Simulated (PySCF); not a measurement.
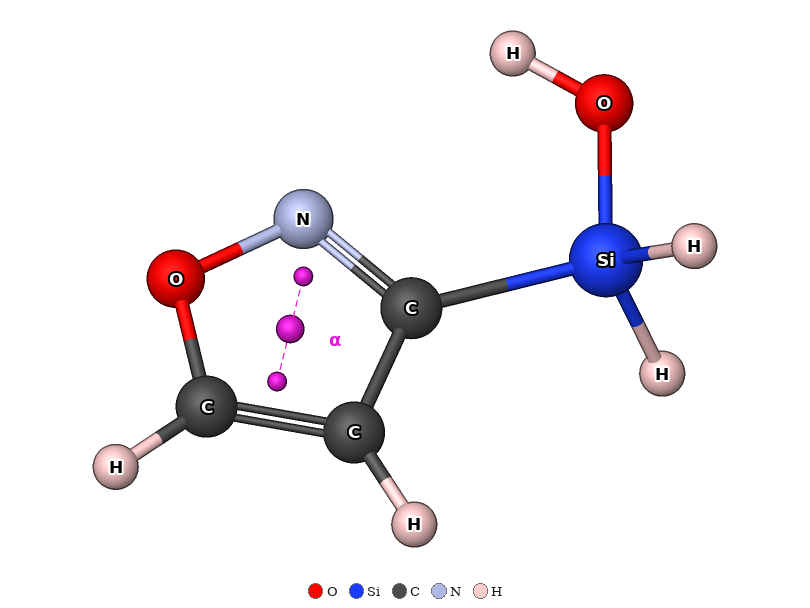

The small points mark where nucleus-independent chemical shifts (NICS) were computed: at the centre of each lettered ring and 1 Å above and below it. Computed geometry: GFN2-xTB optimisation. No frequency run is at hand to confirm it as a minimum. Method: GIAO PBE0/pcSseg-1 NMR shielding, non-relativistic, gas phase (PySCF 2.14.0).

Give NICS(0), NICS(1) and the out-of-plane component NICS(1)zz for each ring (means of the two sides).

```
ring  members  NICS(0)  NICS(1)  NICS(1)zz
   α     C3NO    −12.2    −11.7      −29.9
```

Values in ppm.

> What do the values say about the ring currents?

Ring α: diatropic, as in an aromatic ring. NICS is one index among several.

The geometry is semi-empirical. Around Si such bond lengths and angles can be off by a tenth of an ångström or more and by several degrees, and values that hang on the shape move with them.

Run time: the PBE0/pcSseg-1 NMR shielding run behind this (12 atoms in its input) took 30 s on one thread of Arm Neoverse N1, with a peak memory of 0.71 GiB. The host was shared, so the time is rough.
